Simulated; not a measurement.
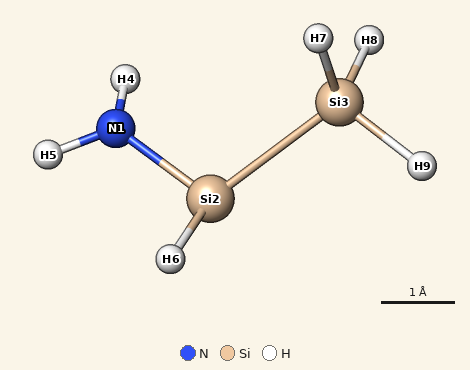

The starting structure (ball-and-stick view, seen at a tilt; atoms are numbered from 1 in the order of the input).

Geometry relaxation of Si$_{2}$NH$_{6}$

- system: Si$_{2}$NH$_{6}$, multiplicity 2, SMILES N[SiH][SiH3]
- method: B3LYP/def2-SVP, UKS

The geometry comes from this level: PBE0-D4/def2-TZVP. Figures and captions count atoms from 1; the log counts them from 0 in places.

Input file:
```yaml
basis:
  gaussian:
    orbitals: def2-SVP
crystal:
  periodic: [false, false, false]
  atoms:
    - {symbol: N, position_ang: [-0.800100, 0.840300, -1.401300]}
    - {symbol: Si, position_ang: [-0.412600, 0.902100, 0.278900]}
    - {symbol: Si, position_ang: [0.627800, -1.077000, 0.962500]}
    - {symbol: H, position_ang: [-1.356700, 0.089900, -1.777700]}
    - {symbol: H, position_ang: [-0.920900, 1.689300, -1.930000]}
    - {symbol: H, position_ang: [0.461600, 2.102100, 0.448200]}
    - {symbol: H, position_ang: [1.938500, -1.353900, 0.307200]}
    - {symbol: H, position_ang: [-0.282400, -2.217000, 0.659800]}
    - {symbol: H, position_ang: [0.833300, -1.021900, 2.435300]}
magnetization:
  spin_polarized: true
  initial_magnetization: 1
hamiltonian:
  xc: {name: B3LYP}
relax: {}
```

Command:
```bash
dft run molecule.yaml --threads 1 --pin off --max-ram 3480MiB --events-out events.jsonl --progress --plain --runs-dir runs
```

What the program printed:
```
The last accepted step is kept in runs//last_step.txt (removed where the run ends without a failure and the disk answers)
Functional definition: B3LYP
  name "B3LYP"
  parameter a0 = 0.2
  parameter ax = 0.72
  parameter ac = 0.81
  exchange = (1 - a0 - ax)*slater_x + ax*b88_x + a0*exact_x
  correlation = (1 - ac)*vwn_rpa_c + ac*lyp_c
838 factors; integrals over basis functions are off by at most 2.4e-4 eV
mean field evaluation 1: about -17331.2504 eV, gradient 3.8e1 eV
mean field evaluation 2: about -17315.1050 eV, gradient 6.5e1 eV
mean field evaluation 4: about -17337.1674 eV, gradient 1.6e0 eV
mean field evaluation 8: about -17337.1923 eV, gradient 7.6e-2 eV
mean field evaluation 16: about -17337.1924 eV, gradient 7.5e-5 eV
mean field -17337.19238476 eV, -637.1300685689 hartree, gradient 3.0e-5 eV, S^2 0.752632; 0 other end points of the search recorded, 0 dependent functions left out
the calculation of the forces begins
reference -17337.19264644 eV, -637.1300781854 hartree; 21, 20 occupied and 59, 60 virtual orbitals, 838 factors
relax step   1: F+E_penalty+E_count = -17337.19238476 eV  Δ(F+E_penalty+E_count) = +0.000e0 eV  max|allowed force component| = 4.820e-1 eV/Å  Δτ_max = 0.0000 Å  (28 SCF iters, accepted)
these checks for a lower state are left out or cut short: starts, cluster_reference, orbital_swaps, neighbouring_geometries, increment
838 factors; integrals over basis functions are off by at most 2.5e-4 eV
mean field -17337.20455964 eV, -637.1305159874 hartree, gradient 3.1e-5 eV, S^2 0.752695; 0 other end points of the search recorded, 0 dependent functions left out
the calculation of the forces begins
reference -17337.20482251 eV, -637.1305256479 hartree; 21, 20 occupied and 59, 60 virtual orbitals, 838 factors
relax step   2: F+E_penalty+E_count = -17337.20455964 eV  Δ(F+E_penalty+E_count) = -1.217e-2 eV  max|allowed force component| = 2.643e-1 eV/Å  Δτ_max = 0.0263 Å  (26 SCF iters, accepted)
these checks for a lower state are left out or cut short: starts, cluster_reference, orbital_swaps, neighbouring_geometries, increment
838 factors; integrals over basis functions are off by at most 2.6e-4 eV
mean field -17337.20662471 eV, -637.1305918775 hartree, gradient 2.1e-5 eV, S^2 0.752678; 0 other end points of the search recorded, 0 dependent functions left out
the calculation of the forces begins
reference -17337.20688816 eV, -637.1306015591 hartree; 21, 20 occupied and 59, 60 virtual orbitals, 838 factors
relax step   3: F+E_penalty+E_count = -17337.20662471 eV  Δ(F+E_penalty+E_count) = -2.065e-3 eV  max|allowed force component| = 4.807e-2 eV/Å  Δτ_max = 0.0207 Å  (26 SCF iters, accepted)
these checks for a lower state are left out or cut short: starts, cluster_reference, orbital_swaps, neighbouring_geometries, increment
838 factors; integrals over basis functions are off by at most 2.6e-4 eV
mean field evaluation 32: about -17337.2068 eV, gradient 1.9e-5 eV
mean field -17337.20676843 eV, -637.1305971591 hartree, gradient 2.6e-5 eV, S^2 0.752678; 0 other end points of the search recorded, 0 dependent functions left out
the calculation of the forces begins
reference -17337.20703190 eV, -637.1306068414 hartree; 21, 20 occupied and 59, 60 virtual orbitals, 838 factors
relax step   4: F+E_penalty+E_count = -17337.20676843 eV  Δ(F+E_penalty+E_count) = -1.437e-4 eV  max|allowed force component| = 1.040e-1 eV/Å  Δτ_max = 0.0335 Å  (25 SCF iters, accepted)
these checks for a lower state are left out or cut short: starts, cluster_reference, orbital_swaps, neighbouring_geometries, increment
838 factors; integrals over basis functions are off by at most 2.6e-4 eV
mean field -17337.20718780 eV, -637.1306125707 hartree, gradient 2.8e-5 eV, S^2 0.752697; 0 other end points of the search recorded, 0 dependent functions left out
the calculation of the forces begins
reference -17337.20745118 eV, -637.1306222496 hartree; 21, 20 occupied and 59, 60 virtual orbitals, 838 factors
relax step   5: F+E_penalty+E_count = -17337.20718780 eV  Δ(F+E_penalty+E_count) = -4.194e-4 eV  max|allowed force component| = 3.137e-2 eV/Å  Δτ_max = 0.0318 Å  (26 SCF iters, accepted)
these checks for a lower state are left out or cut short: starts, cluster_reference, orbital_swaps, neighbouring_geometries, increment
838 factors; integrals over basis functions are off by at most 2.6e-4 eV
mean field -17337.20736121 eV, -637.1306189433 hartree, gradient 2.4e-5 eV, S^2 0.752682; 0 other end points of the search recorded, 0 dependent functions left out
the calculation of the forces begins
reference -17337.20762448 eV, -637.1306286183 hartree; 21, 20 occupied and 59, 60 virtual orbitals, 838 factors
relax step   6: F+E_penalty+E_count = -17337.20736121 eV  Δ(F+E_penalty+E_count) = -1.734e-4 eV  max|allowed force component| = 9.770e-3 eV/Å  Δτ_max = 0.0112 Å  (24 SCF iters, accepted)
```

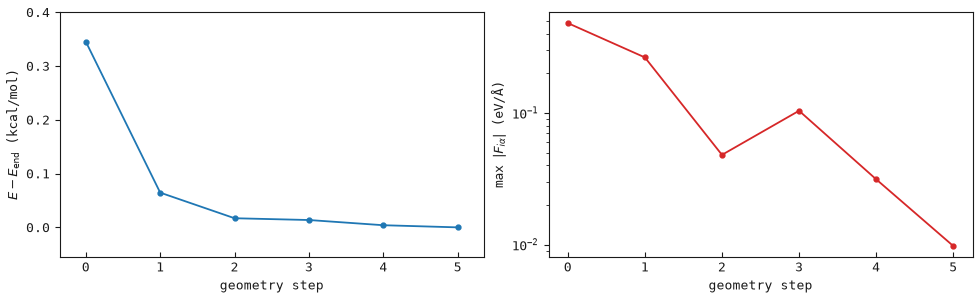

Progress of the relaxation, step by step (the first geometry is step 0 here and step 1 in the log).

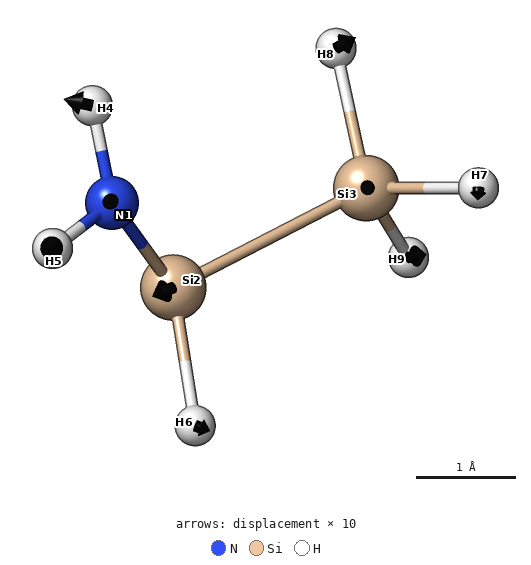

The starting structure with the displacements as black arrows, magnified 10 times (ball-and-stick view, seen at a tilt). The two geometries are laid on each other by the best rigid fit. The largest move after the best rigid fit is that of H4, 0.030 Å. By element the largest moves are H 0.030 Å, Si 0.028 Å, N 0.014 Å. Distances before and after: Si2–Si3 2.338 → 2.362 Å, N1–Si2 1.725 → 1.748 Å, N1–H4 1.007 → 1.016 Å, Si2–H6 1.494 → 1.502 Å. After 5 geometry steps the energy has fallen by 0.35 kcal/mol. Largest force component: 0.48 eV/Å at the start, 0.0098 eV/Å at the end. (Atoms are counted from 1 in the order of the input.)

```
838 factors; integrals over basis functions are off by at most 2.6e-4 eV
mean field -17337.20736121 eV, -637.1306189433 hartree, gradient 2.4e-5 eV, S^2 0.752682; 1 other end points of the search recorded, 0 dependent functions left out
the calculation of the forces begins
reference -17337.20762448 eV, -637.1306286183 hartree; 21, 20 occupied and 59, 60 virtual orbitals, 838 factors
Total energy: -17337.20762448 eV, -637.1306286183 hartree
Atom 0 at    -0.799808     0.842501    -1.415460 Å, force     0.006452    -0.002305     0.002875 eV/Å
Atom 1 at    -0.432871     0.915941     0.291589 Å, force    -0.009770     0.003126    -0.000128 eV/Å
Atom 2 at     0.626495    -1.082514     0.972796 Å, force     0.001368     0.001435    -0.004581 eV/Å
Atom 3 at    -1.383465     0.098852    -1.788597 Å, force    -0.001901    -0.001034     0.002106 eV/Å
Atom 4 at    -0.913861     1.696327    -1.955385 Å, force     0.000901     0.001825     0.001060 eV/Å
Atom 5 at     0.477485     2.099986     0.451276 Å, force     0.001358    -0.001361    -0.002078 eV/Å
Atom 6 at     1.943790    -1.341976     0.309271 Å, force     0.003620    -0.001260     0.000816 eV/Å
Atom 7 at    -0.272126    -2.238258     0.666806 Å, force    -0.000201     0.000907     0.003077 eV/Å
Atom 8 at     0.842862    -1.036960     2.450603 Å, force    -0.001827    -0.001333    -0.003147 eV/Å
Dipole moment:    -0.227300     0.104032    -0.318884 e Å
```

Trajectory as extended XYZ (Å, eV, eV/Å), 6 frames, from step=1 to step=6:
```
9
Properties=species:S:1:pos:R:3:forces:R:3 step=1 energy=-17337.19238
N    -0.8001    0.8403   -1.4013    0.1547  -0.0567  -0.1384
Si   -0.4126    0.9021    0.2789   -0.0922   0.1202   0.4820
Si    0.6278   -1.0770    0.9625    0.0390  -0.0435   0.0139
H    -1.3567    0.0899   -1.7777   -0.2231  -0.2833  -0.1744
H    -0.9209    1.6893   -1.9300   -0.0553   0.3224  -0.2432
H     0.4616    2.1021    0.4482    0.0945   0.0793   0.0144
H     1.9385   -1.3539    0.3072    0.1121  -0.0394  -0.0407
H    -0.2824   -2.2170    0.6598   -0.0554  -0.0907  -0.0182
H     0.8333   -1.0219    2.4353    0.0257  -0.0083   0.1046
9
Properties=species:S:1:pos:R:3:forces:R:3 step=2 energy=-17337.20456
N    -0.8080    0.8438   -1.4067    0.0235   0.0079  -0.1679
Si   -0.4346    0.9127    0.2866    0.0418   0.0026   0.2643
Si    0.6322   -1.0769    0.9658   -0.0123  -0.0433   0.0176
H    -1.3766    0.0955   -1.7873   -0.0564  -0.0536  -0.0472
H    -0.9055    1.6947   -1.9506   -0.0243   0.0524  -0.0619
H     0.4636    2.1017    0.4552    0.0185   0.0366  -0.0104
H     1.9478   -1.3635    0.3126    0.0220   0.0231  -0.0261
H    -0.2758   -2.2250    0.6652   -0.0149  -0.0291  -0.0017
H     0.8454   -1.0291    2.4422    0.0021   0.0034   0.0333
9
Properties=species:S:1:pos:R:3:forces:R:3 step=3 energy=-17337.20662
N    -0.8094    0.8498   -1.4145    0.0164  -0.0133  -0.0472
Si   -0.4282    0.9133    0.2875   -0.0330   0.0110   0.0481
Si    0.6297   -1.0865    0.9745    0.0120   0.0045  -0.0238
H    -1.3792    0.0996   -1.7968    0.0062   0.0309   0.0116
H    -0.9151    1.7037   -1.9570   -0.0036  -0.0333   0.0208
H     0.4701    2.1068    0.4503    0.0078  -0.0227  -0.0055
H     1.9470   -1.3527    0.3110   -0.0115  -0.0029   0.0117
H    -0.2722   -2.2427    0.6752    0.0078   0.0183  -0.0004
H     0.8459   -1.0373    2.4528   -0.0022   0.0074  -0.0154
9
Properties=species:S:1:pos:R:3:forces:R:3 step=4 energy=-17337.20677
N    -0.7983    0.8520   -1.4219    0.0055  -0.1040   0.0176
Si   -0.4421    0.9030    0.2867   -0.0215   0.0034   0.0247
Si    0.6261   -1.0899    0.9735    0.0143   0.0247  -0.0355
H    -1.3680    0.1071   -1.8157    0.0162   0.0412   0.0153
H    -0.9061    1.7124   -1.9491   -0.0164   0.0532  -0.0483
H     0.4526    2.0960    0.4665    0.0086  -0.0091   0.0022
H     1.9319   -1.3606    0.2909   -0.0008  -0.0024   0.0071
H    -0.2749   -2.2525    0.7071   -0.0100  -0.0029  -0.0037
H     0.8672   -1.0136    2.4449    0.0041  -0.0042   0.0207
9
Properties=species:S:1:pos:R:3:forces:R:3 step=5 energy=-17337.20719
N    -0.7957    0.8417   -1.4163   -0.0268   0.0076  -0.0314
Si   -0.4417    0.9131    0.2930    0.0260  -0.0132  -0.0010
Si    0.6263   -1.0827    0.9705   -0.0081  -0.0069   0.0210
H    -1.3856    0.1050   -1.7940    0.0063  -0.0060   0.0098
H    -0.9053    1.6983   -1.9530    0.0051   0.0030   0.0008
H     0.4712    2.0947    0.4539   -0.0015   0.0101   0.0077
H     1.9420   -1.3450    0.3045   -0.0031   0.0084  -0.0050
H    -0.2713   -2.2426    0.6772    0.0008   0.0021  -0.0019
H     0.8487   -1.0287    2.4472    0.0013  -0.0051  -0.0001
9
Properties=species:S:1:pos:R:3:forces:R:3 step=6 energy=-17337.20736
N    -0.7998    0.8425   -1.4155    0.0065  -0.0023   0.0029
Si   -0.4329    0.9159    0.2916   -0.0098   0.0031  -0.0001
Si    0.6265   -1.0825    0.9728    0.0014   0.0014  -0.0046
H    -1.3835    0.0989   -1.7886   -0.0019  -0.0010   0.0021
H    -0.9139    1.6963   -1.9554    0.0009   0.0018   0.0011
H     0.4775    2.1000    0.4513    0.0014  -0.0014  -0.0021
H     1.9438   -1.3420    0.3093    0.0036  -0.0013   0.0008
H    -0.2721   -2.2383    0.6668   -0.0002   0.0009   0.0031
H     0.8429   -1.0370    2.4506   -0.0018  -0.0013  -0.0031
```

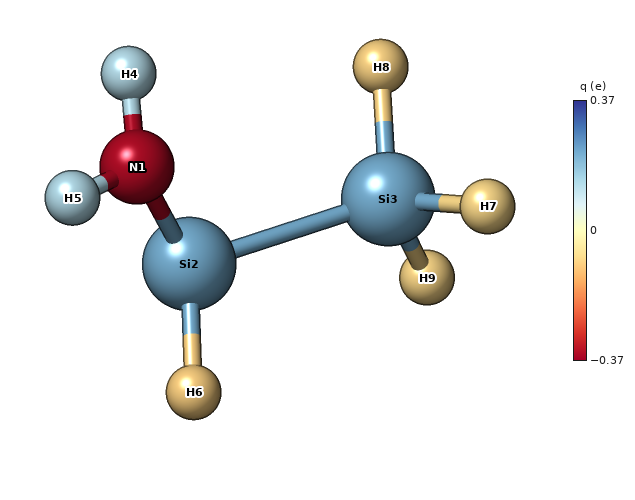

Mulliken charges, as the colour of each atom (ball-and-stick view, seen at a tilt; atoms are numbered from 1 in the order of the input). By element: N −0.35, Si +0.21 to +0.22 and H −0.10 to +0.13 e.

Summary:

| quantity | value |
| --- | --- |
| outcome | converged |
| total energy | −637.130629 hartree |
| basis functions | 80 |
| largest force | 0.010 eV/Å |
| ⟨S²⟩ | 0.753 |
| SCF solution under orbital rotations | stable |
| dipole moment | 1.95 D |
| hardware | 1 thread of Arm Neoverse V1, 24 GiB of memory available, shared host |
| wall time | 27 s |
| peak memory | 0.2 GiB |
